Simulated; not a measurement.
# Wannier-function calculation, with input and output: LuScP2

- system: LuScP2 (R-3m, 4 atoms in the cell)
- method: maximally localised Wannier functions of r2SCAN bands, plane waves, PAW, no spin polarisation

The structure was built on a prototype by a generator; it need not be a known phase. The geometry comes from this level: r2SCAN. It belongs to a series of runs on one base structure; here: metal d.

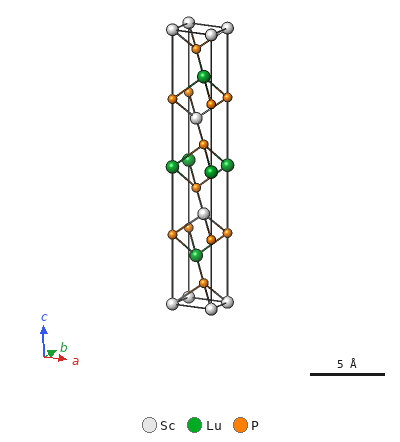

Fig. 1: The structure (ball-and-stick view of the cell 3 times as large as that of the calculation, set on its symmetry axes, seen slightly off an axis). Near neighbours in the crystal (not all of them lie inside the picture): Sc has 6 P at 2.68 Å; Lu has 6 P at 2.74 Å; P has 3 Lu at 2.74 Å and 3 Sc at 2.68 Å.

## Input
```yaml
crystal:
  lattice:
    - [1.9172658547, 1.1069339572, 6.2510727838]
    - [-1.9172658547, 1.1069339572, 6.2510727838]
    - [0.0, -2.2138679147, 6.2510727838]
  atoms:
    - { symbol: Sc, position: [1.0, 0.0, 0.0] }
    - { symbol: Lu, position: [0.5, 0.5, 0.5] }
    - { symbol: P, position: [0.252794275, 0.252794275, 0.252794275] }
    - { symbol: P, position: [0.747205725, 0.747205725, 0.747205725] }
kpoints:
  mp_grid: { grid: [6, 6, 6] }
  band_path:
    path:
      - [[0.0, 0.0, 0.0], [0.5, 0.5, 0.5], [0.8124286761144, 0.1875713238856, 0.5]]
      - [[0.5, -0.1875713238856, 0.1875713238856], [0.5, 1.127153130063e-16, 3.209374743972e-17], [0.0, 0.0, 0.0], [0.3437856619428, -0.3437856619428, -1.628870537831e-17]]
      - [[0.6562143380572, 2.541130712452e-17, 0.3437856619428], [0.5, 3.087036682374e-17, 0.5], [0.0, 0.0, 0.0]]
    npoints: 10
hamiltonian:
  xc: r2scan
scf:
  occupations: { method: fermi_dirac, width: 0.02 }
  n_extra_bands: 6
output:
  forces: false
  stress: false
  eigenvalues: true
  wannier:
    kmesh: [6, 6, 6]
    projections: [{ species: Sc, l: d, shell: 3 }, { species: Lu, l: d, shell: 5 }]
    minimise: true
    write_hr: true
    conv_tol: 1.0e-08
    max_iter: 3000
  write_density: true
  write_potential: true
  elf: true
  volumetric_format: npy
```

## File wannier.win
```
! dft wannier90 interface
! projections by site (counted from 0) and shell: 0 3D, 1 5D
! states of the run's bands (counted from 1): combinations of 11-35
! their least projectability: 0.1658
num_bands = 10
num_wann  = 10
num_iter  = 2000
conv_tol = 1e-8
conv_window = 5
guiding_centres = true
write_hr = true

begin unit_cell_cart
Ang
        1.917265854683439       1.1069339572595616        6.251072783808854
       -1.917265854683439       1.1069339572595616        6.251072783808854
                      0.0      -2.2138679146691236        6.251072783782292
end unit_cell_cart

begin atoms_frac
Sc                       1.0                      0.0                      0.0
Lu                       0.5                      0.5                      0.5
P                0.252794275              0.252794275              0.252794275
P                0.747205725              0.747205725              0.747205725
end atoms_frac

mp_grid = 6 6 6
```

Machine: 4 threads of Arm Neoverse V2, 24 GiB of memory available, shared host.

Command:
```bash
dft run input.yaml --threads 4 --pin off --max-ram 3686MiB --backend cpu --events-out ev --progress --plain --runs-dir out
```

## The program's output
```
basis.fft_grid_basis auto: the FFT boxes are laid along the combinations [[1, -1, 0], [0, 1, 0], [0, -1, 1]] of the cell's own vectors, 3.835, 6.632 and 3.835 Å long. The dense box has 30×50×30 points. Along the cell's own vectors, as sized, it would have 50×50×50, 2.78 times as many. Of the 12 symmetry operations that the crystal satisfies within crystal.symmetry.tolerance (time reversal apart; of a slab, those that keep its plane) the dense box along the cell's own vectors carries 12, and the one as laid loses 8 of those. basis.fft_grid_basis: typed keeps the cell's own vectors: state it where this run's energies or levels are differenced outside the engine with another run's, or held beside a run that keeps those vectors. Those combinations have planes normal to reciprocal vector 3, as the cell's own vectors have. Each planar average written beside output.write_density, output.write_potential has a row for each plane of the box: 30. The volumetric files lie along those combinations, not along the cell's own vectors: a cube or XSF file states them, and fields.json those of NumPy files.
Lu: projections on atomic orbitals take those of the free atom [Kr 4d10] 4f14 5s2 5p6 5d1 6s2, of charge +0.00 (hamiltonian.pseudopotentials.projection_atoms); the dataset's partial waves leave at most 5.1e-5 of an orbital's norm unspanned inside its sphere
scf.n_extra_bands = 6 over 23 filled bands (N_el = 46.0): the run solves 29 bands
Engine: dft, aarch64-unknown-linux-gnu
Pseudopotentials: kind: paw
Pseudopotential: Sc, paw, valence charge 11, recommended cutoff 500 eV (meta_gga), Sc.paw
Pseudopotential: Lu, paw, valence charge 25, recommended cutoff 500 eV (meta_gga), Lu.paw
Pseudopotential: P, paw, valence charge 5, recommended cutoff 500 eV (meta_gga), P.paw
Functional definition: r2SCAN
  parameter k0 = 0.174
  parameter k1 = 0.065
  parameter a1 = 4.9479
  exchange = r2scan_x(k0 = k0, k1 = k1, a1 = a1)
  correlation = r2scan_c
Crystal: 4 atoms, lattice volume = 79.599 Å³
Basis set: ecut = 500 eV, 1973 PW (Γ), FFT grids on a1−a2, a2, −a2+a3, exchange–correlation on 120×200×120 points (64 copies of the dense FFT grid, shifted against one another)
Bands: 29, of which v1, the nominal top of the filled ones, is band 23 counted from 1 (22 counted from 0)
Symmetry: 12 space group operations
Space group: R-3m (ITA 166), of the structure as read, at distance tolerance 4.3e-5 Å
k-points: 32 of 216
Non-local potential: Sc, projectors of the file, l = 0: 3, l = 1: 2, l = 2: 3, l = 3: 1
Non-local potential: Lu, projectors of the file, l = 0: 3, l = 1: 2, l = 2: 2, l = 3: 3
Non-local potential: P, projectors of the file, l = 0: 2, l = 1: 2, l = 2: 2
PAW form: soft (Blöchl's): semilocal exchange-correlation on the pseudo side does not see the compensation charge
PAW frozen core: Sc, regenerated for the run's functional (the file was generated under x = pbe(κ = 0.804, μ = 0.2195149727645171), c = pbe(β = 0.06672455060314922))
PAW frozen core: Lu, regenerated for the run's functional (the file was generated under x = pbe(κ = 0.804, μ = 0.2195149727645171), c = pbe(β = 0.06672455060314922))
PAW frozen core: P, regenerated for the run's functional (the file was generated under x = pbe(κ = 0.804, μ = 0.2195149727645171), c = pbe(β = 0.06672455060314922))
PAW one-centre angular grid: Sc, 590 points (default); XC on 160 Gauss nodes
PAW one-centre angular grid: Lu, 974 points (default); XC on 160 Gauss nodes
PAW one-centre angular grid: P, 302 points (default); XC on 160 Gauss nodes
Initial density: superposition of atomic densities (neutral atoms: chi_scale 0, normalization atom), corrected by the library's trained network
Initial wavefunctions: pseudopotential atomic-orbital guess
Functional: x = r2scan, c = r2scan; τ floored in thin density (d = 2e-4 eV/Å³)
SCF iter   1: F=—  HF=-18409.553975 eV  |F-HF|=—  |Δ(HF+E_count)|=         —  Δρ=9.83e-3  dr2=8.76e-2  dr2_τ=3.66e-2  ethr=1.77e-3  ⟨swp⟩=6.8  Hψ=4077  notcnv=0  defer=2
preconditioner: auto → Resta (q_TF=auto, 2.490 Å⁻¹)  ε∞=9.6  [insulator: Δε(μ)=0.102 eV  Ē_g=7.773 eV  σ=0.020 eV  W_gap=0.65  n_scr=22 (ndim 8)  ℏωp=22.8 eV  f_vac=0.000  D(μ)=0.65/eV (n_scr^D=2)  ε∞_Penn≈9.6]
SCF iter   2: F=—  HF=-18409.617497 eV  |F-HF|=—  |Δ(HF+E_count)|=   6.35e-2  Δρ=5.68e-3  dr2=2.27e-2  dr2_τ=3.68e-3  ethr=1.91e-4  ⟨swp⟩=3.0  Hψ=2206  notcnv=0  defer=43
SCF iter   3: F=—  HF=-18409.605356 eV  |F-HF|=—  |Δ(HF+E_count)|=   1.21e-2  Δρ=3.17e-3  dr2=7.69e-3  dr2_τ=2.82e-4  ethr=4.92e-5  ⟨swp⟩=2.6  Hψ=1832  notcnv=0  defer=43
SCF iter   4: F=—  HF=-18409.605702 eV  |F-HF|=—  |Δ(HF+E_count)|=   3.46e-4  Δρ=1.19e-3  dr2=1.02e-3  dr2_τ=7.70e-5  ethr=1.67e-5  ⟨swp⟩=2.9  Hψ=2030  notcnv=0  defer=43
SCF iter   5: F=—  HF=-18409.606040 eV  |F-HF|=—  |Δ(HF+E_count)|=   3.38e-4  Δρ=3.01e-4  dr2=7.51e-5  dr2_τ=1.63e-6  ethr=2.22e-6  ⟨swp⟩=2.0  Hψ=1200  notcnv=0  defer=43
SCF iter   6: F=—  HF=-18409.606078 eV  |F-HF|=—  |Δ(HF+E_count)|=   3.80e-5  Δρ=6.13e-5  dr2=3.10e-6  dr2_τ=1.34e-7  ethr=1.63e-7  ⟨swp⟩=2.0  Hψ=1362  notcnv=0  defer=43
SCF iter   7: F=—  HF=-18409.606079 eV  |F-HF|=—  |Δ(HF+E_count)|=   1.19e-6  Δρ=1.24e-5  dr2=1.91e-7  dr2_τ=1.89e-8  ethr=6.73e-9  ⟨swp⟩=2.3  Hψ=1630  notcnv=0  defer=43
SCF iter   8: F=-18409.606079 eV  HF=-18409.606079 eV  |F-HF|=1.32e-8  |Δ(HF+E_count)|=   1.96e-7  Δρ=5.21e-6  dr2=2.83e-8  dr2_τ=1.94e-9  ethr=2.17e-10  ⟨swp⟩=9.0  Hψ=3209  notcnv=0
SCF 1 converged in 8 iterations: F = -18409.606079 eV  dr2 = 2.83e-8
  greatest PAW one-centre occupation: 0.998 electrons in one spin orbital (limit 2), on the Sc atom at site 0 (counted from 0), in its partial waves of l = 0
NSCF: frozen V_eff on 73 k-points
NSCF: frozen V_eff on 35 k-points
WARN: eigensolver did not converge in 13 slots of this pass, the one above among them; of largest residual over every band (k=23): 1 band(s) unlocked (lowest unlocked band 28, counted from 0; max residual 5.57e-3 eV among the unlocked bands, 5.57e-3 eV over every band); of lowest unlocked band (k=11): band 27
the Wannier pass solved 35 of the 216 points of its mesh, and has the states at the others by symmetry: states obtained by the crystal's operations at points that were solved too leave a residual of 4.57e-13 eV (read by the count's bands and the next), within 8.33e-6 eV
NSCF: frozen V_eff on 35 k-points
the Wannier pass solved 35 of the 216 points of its mesh, and has the states at the others by symmetry: states obtained by the crystal's operations at points that were solved too leave a residual of 5.83e-13 eV (read by the count's bands and the next), within 8.33e-6 eV
NSCF: frozen V_eff on 35 k-points
the Wannier pass solved 35 of the 216 points of its mesh, and has the states at the others by symmetry: states obtained by the crystal's operations at points that were solved too leave a residual of 4.22e-13 eV (read by the count's bands and the next), within 8.33e-6 eV
SCF converged after 8 iterations
Free energy (F): -18409.606079 eV
Harris-Foulkes:  -18409.606079 eV  (|F-HF|=1.32e-8)
Internal energy: -18409.605298 eV  (E = F + TS)
E sigma→0 (E₀):  -18409.605689 eV
Entropy (-TS):   -0.000781 eV (-0.195 meV/atom)
Fermi energy:    11.187648 eV
--- Per-component energies (eV) ---
  E_band       = -175.303090
  E_kinetic    = 825.049176
  E_local      = -8589.197487  (includes V_loc(G=0)·N_el)
  E_nonlocal   = 715.609702
  E_hartree    = 3592.308531
  E_xc         = -436.149872
  E_vxc        = -569.574926  (∫ρ·V_xc dr)
  E_paw        = -9498.139666  (= ΣΔE_a)
  E_vpaw       = 227.382397  (= ΣTr[D̂ρ^β])
  E_aug_tail   = 0.000020  (compensation charges beyond the density's cutoff)
  E_vtau       = 30.812327  (kinetic-family band-sum trace: ∫τ·v_τ [+ j·A + Jᵃ·Aᵃ] dr)
  E_ewald      = -5019.343050
  E_core_change = 0.257347  (= ΣΔE_core)
  E_smearing   = -0.000781  (= −TS)
  E_closure    = -0.000000  (closes the sum)
  Σ components = -18409.606079   (vs F -18409.606079, Δ=0.00e0)
--- Band table (eV; the first three rows and the last of 32) ---
  k-point 0: bands = ["-46.1104", "-40.3440", "-17.9981", "-17.9497", "-17.9497", "-16.2091", "-16.1077", "-16.1077", "-0.4754", "1.5585", "6.0707", "6.6711", "6.6711", "6.6769", "6.7109", "6.7264", "6.7264", "6.7509", "8.9699", "8.9699", "11.7990", "11.7990", "11.8317", "12.6574", "12.6574", "12.6913", "13.1797", "13.1797", "15.3699"]
  k-point 1: bands = ["-46.1092", "-40.3427", "-17.9936", "-17.9689", "-17.9541", "-16.2016", "-16.1495", "-16.1172", "-0.1297", "1.5146", "6.4756", "6.6652", "6.6788", "6.6867", "6.7129", "6.7244", "6.7364", "6.7601", "8.6862", "9.0683", "9.7761", "10.7068", "10.8262", "12.5974", "13.3160", "13.6252", "13.9577", "14.5189", "14.8775"]
  k-point 2: bands = ["-46.1067", "-40.3400", "-18.0072", "-17.9845", "-17.9629", "-16.2322", "-16.1861", "-16.1361", "0.6769", "1.4850", "6.6451", "6.6755", "6.6888", "6.7116", "6.7142", "6.7214", "6.7254", "7.3783", "7.8525", "8.1194", "9.2465", "9.5091", "9.9595", "12.5696", "13.6662", "13.9841", "14.4920", "14.7722", "15.0844"]
  k-point 31: bands = ["-46.1104", "-40.3440", "-17.9955", "-17.9497", "-17.9497", "-16.2135", "-16.1077", "-16.1077", "0.3060", "0.3929", "6.5844", "6.6627", "6.6627", "6.7042", "6.7252", "6.7252", "6.7509", "8.3681", "8.6353", "9.8197", "9.8197", "9.9002", "9.9002", "13.2038", "13.2038", "13.4965", "14.0343", "14.3043", "14.3043"]
Wannier search: line search 1 of at most 3000: gauge-dependent spread (as the search counts it) 1.4208248 Å², largest recent change 3.6e-1 Å² and fall left 1.6e-3 Å² against conv_tol 1.0e-8 Å², 0 stops escaped
```

## File rho_z.tsv
```
# z_ang	rho[e/angstrom^3]
# format = dft-planar-average/11
# lattice	1.917265855	1.106933957	6.251072784
# lattice	-1.917265855	1.106933957	6.251072784
# lattice	0.000000000	-2.213867915	6.251072784
# sites	4
# site	21	1.917265855	1.106933957	6.251072784
# site	71	0.000000000	-0.000000000	9.376609176
# site	15	0.000000000	-0.000000000	4.740706237
# site	15	0.000000000	-0.000000000	14.012512114
0.000000	5.552983e-1
0.221051	5.445597e-1
0.442102	5.122853e-1
0.663152	4.605403e-1
0.884203	3.973870e-1
1.105254	3.365403e-1
1.326305	2.922253e-1
1.547356	2.751689e-1
1.768407	2.928671e-1
1.989457	3.524573e-1
2.210508	4.625464e-1
2.431559	6.291512e-1
2.652610	8.443144e-1
2.873661	1.073425e0
3.094712	1.254928e0
3.315762	1.324720e0
3.536813	1.254928e0
3.757864	1.073425e0
3.978915	8.443144e-1
4.199966	6.291512e-1
4.421017	4.625464e-1
4.642067	3.524573e-1
4.863118	2.928671e-1
5.084169	2.751689e-1
5.305220	2.922253e-1
5.526271	3.365403e-1
5.747322	3.973870e-1
5.968372	4.605403e-1
6.189423	5.122853e-1
6.410474	5.445597e-1
```

## File wannier.spreads.toml
```
omega_i_ang2 = 39.900370642276954
omega_d_ang2 = 0.00000000000000000003917844973296778
omega_od_ang2 = 1.190734532805777
omega_total_ang2 = 41.09110517508273
least_projectability = 0.16584551164988984
b_vectors_match_mmn = true
n_iter = 89
converged = true
rejected_fitted_steps = 1

[[wannier]]
r = [1.9172658546927241, 1.1069339572585646, 6.251072783817633]
spread = 2.2427354890796067

[[wannier]]
r = [1.9172658546844024, 1.106933957258387, 6.251072783811278]
spread = 2.242808453197327

[[wannier]]
r = [1.9172658546897798, 1.1069339572617993, 6.251072783810762]
spread = 2.2454237809631863

[[wannier]]
r = [1.9172658546871142, 1.106933957258131, 6.251072783799234]
spread = 3.26764942474324

[[wannier]]
r = [1.9172658546800894, 1.106933957258306, 6.251072783813498]
spread = 3.2676767237565443

[[wannier]]
r = [0.000000000009709902549943702, -0.00000000007690653279015906, 9.376609175690486]
spread = 4.981564712335441

[[wannier]]
r = [0.0000000000027778130620309046, -0.0000000000851586749857907, 9.376609175697693]
spread = 4.982905146390607

[[wannier]]
r = [-0.00000000000693581394431788, -0.00000000007470415853444386, 9.376609175686411]
spread = 4.982911642876715

[[wannier]]
r = [-0.0000000000024529074909099916, -0.00000000006589174642495058, 9.376609175690993]
spread = 6.431387360486255

[[wannier]]
r = [-0.000000000005906137580477125, -0.00000000008201561251059272, 9.376609175704939]
spread = 6.446042441253226

[[curvature_check]]
after_line_search = 17
omega_tilde_before_ang2 = 1.281525621472886
krylov_steps = 38
lowest_ritz_value_ang2 = -0.353540721590446
residual_ang2 = 6.264183517633398e-17
settled = true
first_negative_step = 3
curvature_along_ang2 = -0.34009936304976807
angle_rad = 0.8110664997127787
omega_tilde_after_ang2 = 1.1957611262875734
outcome = "escaped"

[[curvature_check]]
after_line_search = 33
omega_tilde_before_ang2 = 1.190793665317148
krylov_steps = 32
lowest_ritz_value_ang2 = -0.00030201250654122535
residual_ang2 = 1.3003903065597745e-13
settled = true
first_negative_step = 8
curvature_along_ang2 = -0.00030201250654122535
angle_rad = 0.18215359050974897
omega_tilde_after_ang2 = 1.1907865209356354
outcome = "escaped"

[[curvature_check]]
after_line_search = 89
omega_tilde_before_ang2 = 1.190734532805777
krylov_steps = 32
lowest_ritz_value_ang2 = 0.00011685443937300474
residual_ang2 = 1.1527226777591256e-12
settled = true
outcome = "no-negative-curvature"
```

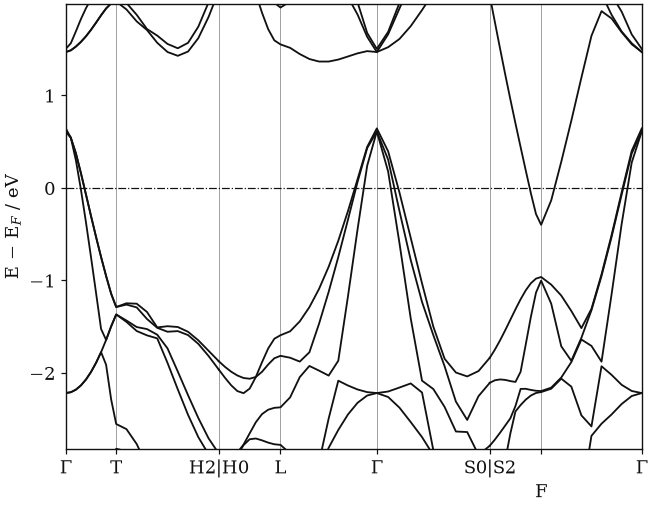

Fig. 2: Band structure along Γ–T–H2|H0–L–Γ–S0|S2–F–Γ, with energies from the Fermi level. Bands cross the Fermi level: a metal at this level of theory.

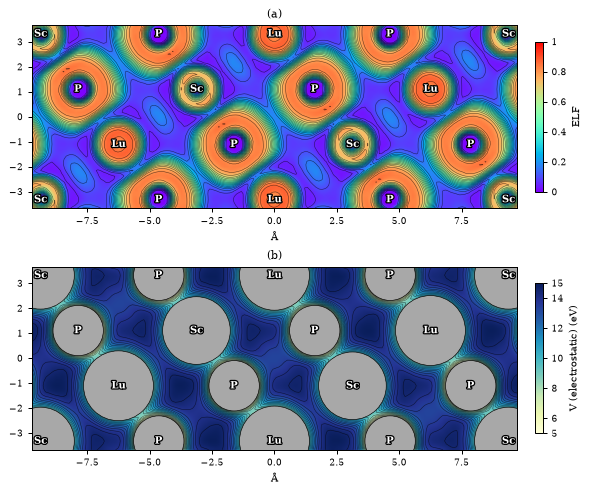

Fig. 3: (a) electron localisation function; (b) electrostatic potential energy of an electron on the (110) plane of the conventional cell. Grey discs, where drawn, cover atomic cores. Atoms in the plane: Sc, Lu and P. Sc–P (2.68 Å): the ELF is about 0.50 at the midpoint. Lu–P (2.74 Å): the ELF is about 0.35 at the midpoint. The strong features right at Sc and Lu lie inside the PAW spheres (semicore, d or f shells) and say nothing about bonding. Outside the cores the potential energy rises away from the atoms and is highest about 2.2 Å from the nearest atoms; outside the discs it spans about 9 eV, and its zero is arbitrary. Core electrons are frozen (PAW), so the fields are smoothed inside the atomic spheres.

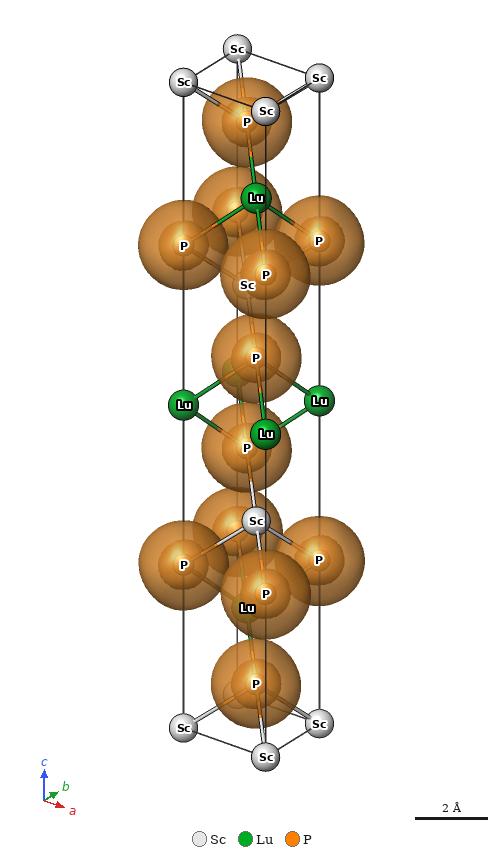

Fig. 4: Isosurface of the ELF at 0.75 (orange), seen slightly off an axis. Core shells and regions of very low density are left out. Sticks mark near contacts. The outline is the cell set on symmetry axes. Profiles from the grid: Sc–P (2.68 Å): the ELF is about 0.50 at the midpoint. Lu–P (2.74 Å): the ELF is about 0.35 at the midpoint.

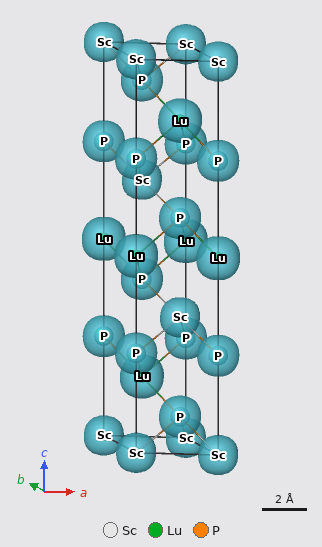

Fig. 5: Isosurface of the valence pseudo-density at 0.5 e/Å³ (cyan), seen slightly off an axis. Sticks mark near contacts. The outline is the cell set on symmetry axes. At this value the density breaks into separate islands; it holds about 75 % of the electrons treated as valence (semicore included). It is pinched off along the Sc–P (2.68 Å) and Lu–P (2.74 Å) contacts. On the grid the lowest density along these lines, outside the cores, is 0.28 e/Å³ (Sc–P, 2.68 Å) and 0.3 e/Å³ (Lu–P, 2.74 Å).

## Key numbers

```csv
quantity,value
outcome,converged
space group (tolerance 0.01 Å),R-3m (166)
electrons treated,46
free energy,−18409.6061 eV
total spread of the Wannier functions,41.091 Å²
Fermi energy,11.188 eV
band gap,none (metallic)
wall time,18 s (CPU time 68 s)
peak memory,0.79 GiB
```

## Notes

The program warns: the eigensolver left some states unconverged.
